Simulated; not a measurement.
# Ni59Al41 (at. %) with crystalline order left by the classical run: a series in quench rate

Does a slower quench leave a cell of lower energy?

Computed with an electronic-structure code: Kohn-Sham DFT, LDA, PAW (set soft_2). Every run is a single point, with the atoms held where the recipe put them (cutoff of the plane-wave runs 420 eV, methfessel-paxton smearing of 0.15 eV, spin polarised).

First member: 68 atoms (40 Ni, 28 Al) placed at random at 5.03 g/cm³, melted at 2400 K for 10 ps at fixed volume with the EAM Ni-Al-H potential (Angelo, Moody and Baskes, Modell. Simul. Mater. Sci. Eng. 3, 289 (1995)). Quenched from 2400 K to 300 K at 10 K/ps and zero pressure, held 5 ps.

Last member: 68 atoms (40 Ni, 28 Al) placed at random at 5.03 g/cm³, melted at 2400 K for 10 ps at fixed volume with the EAM Ni-Al-H potential (Angelo, Moody and Baskes, Modell. Simul. Mater. Sci. Eng. 3, 289 (1995)). Quenched from 2400 K to 300 K at 1000 K/ps and zero pressure, held 5 ps.

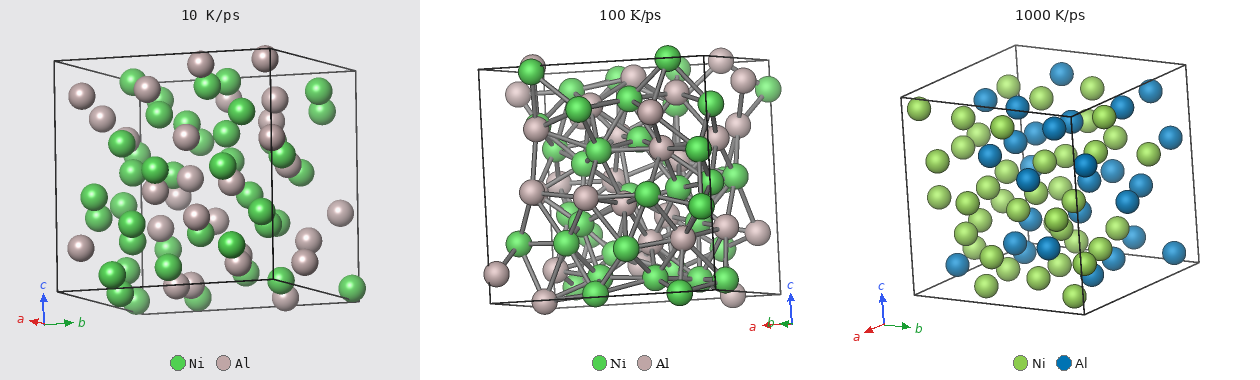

Three members of the series, labelled by quench rate. Some periodic images of atoms are drawn too.

The members:

```csv
quench rate (K/ps),reduced formula,atoms,valence electrons,k-mesh,basis,density (g/cm³)
10,Al7Ni10,68,804,2×2×2,plane waves,6.01
30,Al7Ni10,68,804,2×2×2,plane waves,6.02
100,Al7Ni10,68,804,2×2×2,plane waves,5.94
300,Al7Ni10,68,804,2×2×2,plane waves,6.02
1000,Al7Ni10,68,804,2×2×2,plane waves,6.04
```

Each cell is one sample from a classical run, so sample-to-sample scatter enters every column; pressures lack the kinetic term.

The input of the first member, without its atom lines; other members have their own cell and atoms, and may differ in mesh, basis and outputs:

```yaml
crystal:
  lattice:
    - [9.50255, 0.0, 0.0]
    - [0.0, 9.50255, 0.0]
    - [0.0, 0.0, 9.50255]
  atoms:
    [... 68 lines ...]
magnetization:
  spin_polarized: true
kpoints:
  mp_grid: { grid: [2, 2, 2] }
hamiltonian:
  xc: lda
scf:
  occupations: { method: methfessel_paxton, width: 0.15 }
  lower_state_search: "off"
output:
  forces: true
  stress: true
  populations: intrinsic
  dos:
    method: { smearing: { sigma: 0.08 } }
    de: 0.1
    projected: { site_lists: { Al: [Al], Ni: [Ni] } }
  eigenvalues: true
  write_density: true
  write_potential: true
  volumetric_format: npy
```

Results:

```csv
quench rate (K/ps),energy less the first member's (meV/atom),pressure (GPa),r.m.s. force (eV/Å)
10,0.0,-12.5,0.483
30,-3.9,-13.3,0.441
100,14.8,-12.1,0.480
300,20.6,-11.9,0.525
1000,-9.5,-10.6,0.502
```

Bonds in each cell, which the recipe sets and DFT didn't move; cutoffs follow each cell's own g(r) within set bounds (mean length in Å, and neighbours of the second kind about the first):

```
quench rate (K/ps)  Al-Ni length  Al-Ni count  Ni-Ni length  Ni-Ni count
                10         2.590         7.57         2.605         6.30
                30         2.616         7.96         2.626         6.60
               100         2.614         7.93         2.632         6.55
               300         2.623         7.79         2.637         7.00
              1000         2.570         7.57         2.586         6.25
```

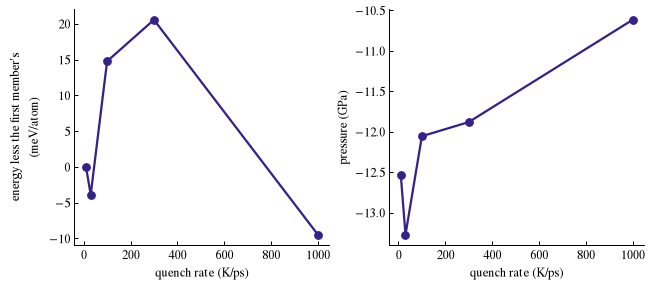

Results against quench rate.

Cost:

```
quench rate (K/ps)  atoms        basis  k-mesh  SCF cycles     time  host memory (GiB)                                                  hardware
                10     68  plane waves   2×2×2          47  4.1 min                 12  8 threads of Intel Xeon Platinum 8488C (Sapphire Rapids)
                30     68  plane waves   2×2×2          40  3.7 min                 12  8 threads of Intel Xeon Platinum 8488C (Sapphire Rapids)
               100     68  plane waves   2×2×2          43  4.1 min                 12  8 threads of Intel Xeon Platinum 8488C (Sapphire Rapids)
               300     68  plane waves   2×2×2          45  4.3 min                 12  8 threads of Intel Xeon Platinum 8488C (Sapphire Rapids)
              1000     68  plane waves   2×2×2          44  2.4 min                 12                                8 threads of AMD EPYC 9R45
```

Times include the outputs that each run asked for, on hosts shared with other jobs.

**Reading.** The energy against the first member is lowest at 1000 K/ps (-9.5 meV/atom) and highest at 300 K/ps (20.6 meV/atom), with no steady trend; each member is a single configuration. The slowest quench doesn't give the lowest energy; that at 1000 K/ps does, by 9.5 meV/atom, which single samples of this size can't show to be real. The pressure goes from -13 GPa at 10 to -11 GPa at 1000 K/ps. The cells differ in volume and aren't at zero pressure, which adds to their energy differences. The members needn't be equally crystalline, and that can outweigh the parameter.

Caveats: In the spin-polarised runs the search for a state of lower energy was switched off. The network of bonds at the start is that of the classical potential that made the cell, and needn't be the one that DFT or experiment would give. The program left the stability of some magnetic solutions unchecked, or ended on moments of another size or direction than seeded. The cells aren't relaxed by DFT, which could reorder their energies. The starting order of the moments was set by the recipe and needn't be the real material's. Even the slowest of these quenches is many orders faster than a laboratory quench. The classical runs held zero pressure, yet DFT finds pressures over 8 GPa in size in some cells, from the potential's density and bond lengths or from this functional's own volume.

[Logs are printed without paths, hosts, clocks, repeated set-up lines and the standing remarks that a program may print on its own settings, such as how far it seeks lower states.]

[Hosts, paths, dates, database ids (printed as entryN), source tags and the programs' standing remarks are cut or masked in the printed files.]
